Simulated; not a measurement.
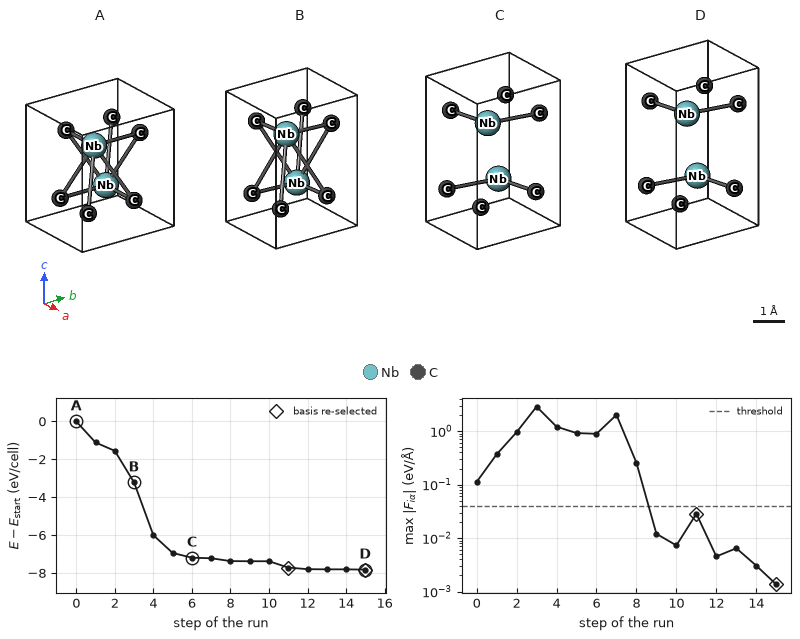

Frames of a relaxation of solid NbC3 (built on the Ni3Sn (D0_19)_194 type) (coarse preliminary run), marked on the history of the run. Style: ball-and-stick. Shown: the cell of the calculation, slightly off an axis.

Case: Ni3Sn (D0_19) type (P6_3/mmc, No. 194).

Level of theory: DFT PBE, scalar-relativistic, plane waves, PAW.

Input
```yaml
crystal:
  lattice:
    - [4.8284613056, 0.0, 0.0]
    - [-2.4142306528, 4.1815701518, 0.0]
    - [0.0, 0.0, 3.8755851922]
  atoms:
    - { symbol: Nb, position: [0.3333333333, 0.6666666667, 0.25] }
    - { symbol: Nb, position: [0.6666666667, 0.3333333333, 0.75] }
    - { symbol: C, position: [0.833, 0.666, 0.25] }
    - { symbol: C, position: [0.167, 0.833, 0.75] }
    - { symbol: C, position: [0.334, 0.167, 0.25] }
    - { symbol: C, position: [0.167, 0.334, 0.75] }
    - { symbol: C, position: [0.833, 0.167, 0.25] }
    - { symbol: C, position: [0.666, 0.833, 0.75] }
basis:
  ecutwfc: 420
kpoints:
  mp_grid: { grid: [6, 6, 4] }
hamiltonian:
  xc: pbe
scf:
  occupations: { method: gaussian, width: 0.1 }
  lower_state_search: "off"
output:
  forces: true
  stress: true
  eigenvalues: true
relax:
  adjacent_minimum: "off"
  f_tol: 0.04
  max_steps: 70
  cell: { stress_tol: 0.4 }
```

Command:
```bash
dft run input.yaml --threads 1 --pin off --max-ram 2560MiB --backend cpu --events-out ev --progress --plain --runs-dir out
```

> What happens along the run?

The energy falls by 7.819 eV per cell of the calculation in 13 accepted moves (15 points after the start). The largest force component goes from 0.11 to 0.0014 eV/Å. Pressure: −17.85 GPa at the start and 0.11 GPa at the end. The SCF was repeated twice at an unchanged geometry on a basis and grid sized afresh for the cell, which shifted the energy by 0.334 eV per cell of the calculation at most. The largest moves relative to the cell, 0.41 Å, are those of C3, C4, C5, C6, C7 and C8. C4 goes along [−1 1 0]. Nb stays in place. The drawn cell changes as follows: a = b 4.828 → 4.321 Å (−10.5 %), c 3.876 → 5.231 Å (+35.0 %); the volume changes by +8.1 %. Near-neighbour distances that change, for instance: C3–C5 2.419 → 1.453 Å, Nb1–C4 2.385 → 3.096 Å, Nb1–C3 2.414 → 2.199 Å. New near contacts form: C3–C5 (2.42 → 1.45 Å), C3–C7 (2.42 → 1.45 Å), C4–C6 (2.42 → 1.45 Å), C4–C8 (2.42 → 1.45 Å). Among the angles between lasting bonds that change: C3–Nb1–C7 59.9° → 81.4°, Nb1–C3–Nb1 179.9° → 158.6°, C3–Nb1–C3 179.9° → 158.6°. The space group stays P6_3/mmc (No. 194). Cost: 72 s on 1 thread of Intel(R) Xeon(R) Platinum 8259CL CPU @ 2.50GHz (Skylake/Cascade Lake), with other jobs on the host, peak memory 0.42 GiB. Energy changes below include the shifts from bases selected anew. From step 0 to 3: C atoms move most (0.18 Å), volume −12.1 %, energy −3.220 eV per cell of the calculation. From step 3 to 6: C atoms move most (0.23 Å), volume +16.5 %, energy −3.971 eV per cell of the calculation. From step 6 to 15: volume +5.6 %, energy −0.628 eV per cell of the calculation.

| step | E − E(0), meV/atom | largest force component, eV/Å | pressure, GPa | volume, Å³/atom | note |
| --- | --- | --- | --- | --- | --- |
| 0 | 0.00 | 0.1123 | -17.85 | 9.781 |  |
| 1 | -138.70 | 0.3680 | -2.73 | 9.033 |  |
| 2 | -193.86 | 0.9563 | 5.15 | 8.831 |  |
| 3 | -402.50 | 2.8755 | 14.30 | 8.594 |  |
| 4 | -750.22 | 1.2121 | 24.65 | 8.603 |  |
| 5 | -867.23 | 0.9214 | 10.38 | 9.412 |  |
| 6 | -898.84 | 0.8919 | -5.71 | 10.011 |  |
| 7 | -902.33 | 2.0179 | 7.77 | 10.011 |  |
| 8 | -921.10 | 0.2561 | -2.01 | 10.156 |  |
| 9 | -922.04 | 0.0120 | 0.48 | 10.047 |  |
| 10 | -922.03 | 0.0073 | -0.01 | 10.075 |  |
| 11 | -963.79 | 0.0285 | 3.12 | 10.075 | same geometry, new basis |
| 12 | -974.35 | 0.0045 | 1.17 | 10.379 |  |
| 13 | -975.53 | 0.0065 | 0.19 | 10.537 |  |
| 14 | -975.48 | 0.0030 | 0.05 | 10.575 |  |
| 15 | -977.34 | 0.0014 | 0.11 | 10.575 | same geometry, new basis |

Limits of the set-up: the k-point mesh may be coarse for a cell with partly filled bands.
